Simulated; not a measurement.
# Single-point calculation, with input and output: AlNH$_{2}$

System: AlNH$_{2}$.
Method: wB97M-V/def2-TZVPP, RKS.

The geometry was optimised with wB97X-V/def2-SVP.

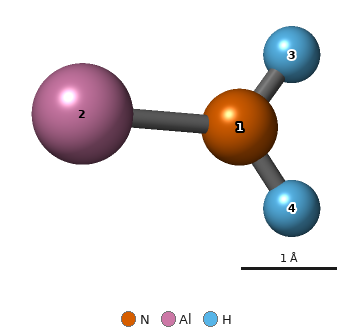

*The structure (ball-and-stick view, seen at an oblique angle; atoms are numbered from 1 in the order of the input). Sticks mark near contacts.*

Bond lengths as drawn: Al–N 1.80 Å and H–N 1.02 Å.

**The input**
```yaml
crystal:
  periodic: [false, false, false]
  atoms:
    - {symbol: "N", position_ang: [-0.545255, 0.458035, -0.230166]}
    - {symbol: Al, position_ang: [0.423755, -0.307660, 1.080725]}
    - {symbol: H, position_ang: [-1.302312, 1.129572, -0.101784]}
    - {symbol: H, position_ang: [-0.433188, 0.296153, -1.231075]}
basis:
  gaussian:
    orbitals: def2-TZVPP
magnetization:
  spin_polarized: false
  initial_magnetization: 0
hamiltonian:
  xc: {name: wB97M-V}
```

Hardware: 1 thread of AMD EPYC (Zen 3), 32 GiB of memory available, shared host.

Launched with:
```bash
dft run run.yaml --threads 1 --pin off --max-ram 3480MiB --events-out events.jsonl --progress --plain --runs-dir runs
```

**What the program printed**
```
Functional definition: wB97M-V
  name "wB97M-V"
  parameter omega = 0.3/bohr
  parameter cx = 0.15
  parameter cx01 = 1.007
  parameter cx10 = 0.259
  parameter css00 = 0.443
  parameter css04 = -1.437
  parameter css10 = -4.535
  parameter css20 = -3.390
  parameter css43 = 4.278
  parameter cos00 = 1.000
  parameter cos10 = 1.358
  parameter cos20 = 2.924
  parameter cos21 = -8.812
  parameter cos60 = -1.390
  parameter cos61 = 9.142
  parameter b = 6.0
  parameter c = 0.01
  gx(w, u) = 1 - cx + cx01*u + cx10*w
  gss(w, u) = css00 + css04*u^4 + css10*w + css20*w^2 + css43*w^4*u^3
  gos(w, u) = cos00 + cos10*w + (cos20 + cos21*u)*w^2 + (cos60 + cos61*u)*w^6
  exchange = spin_sum(e_x_unif_sr(omega)*gx(b97_w, b97_u_x)) + cx*exact_x_sr(omega) + exact_x_lr(omega)
  correlation = spin_sum(e_c_pw_mod_same_spin*gss(b97_w, b97_u_same))
      + integral(e_c_pw_mod_opposite_spin*gos(b97_w_opposite, b97_u_opposite)) + vv10(b, c)
545 factors; their error is unknown
135 factors; integrals over basis functions are off by at most 5.5e-5 eV
mean field evaluation 1: about -8113.3251 eV, gradient 5.7e1 eV
mean field evaluation 2: about -8110.5117 eV, gradient 6.5e1 eV
mean field evaluation 4: about -8119.6102 eV, gradient 6.8e-1 eV
mean field evaluation 8: about -8119.6210 eV, gradient 1.7e-1 eV
mean field evaluation 16: about -8119.6210 eV, gradient 4.5e-5 eV
mean field -8119.62104533 eV, -298.3905697390 hartree, gradient 4.5e-5 eV, S^2 0.000000; 0 other end points of the search recorded, 0 dependent functions left out
reference -8119.62108019 eV, -298.3905710203 hartree; 11, 11 occupied and 90, 90 virtual orbitals, 545 factors
Total energy: -8119.62108019 eV, -298.3905710203 hartree
```

**Results in brief**

```json
{"quantity": "outcome", "value": "converged"}
{"quantity": "total energy", "value": "−298.390571 hartree"}
{"quantity": "basis functions", "value": "101"}
{"quantity": "SCF solution under orbital rotations", "value": "stable"}
{"quantity": "wall time", "value": "5.1 s"}
{"quantity": "peak memory", "value": "0.18 GiB"}
```
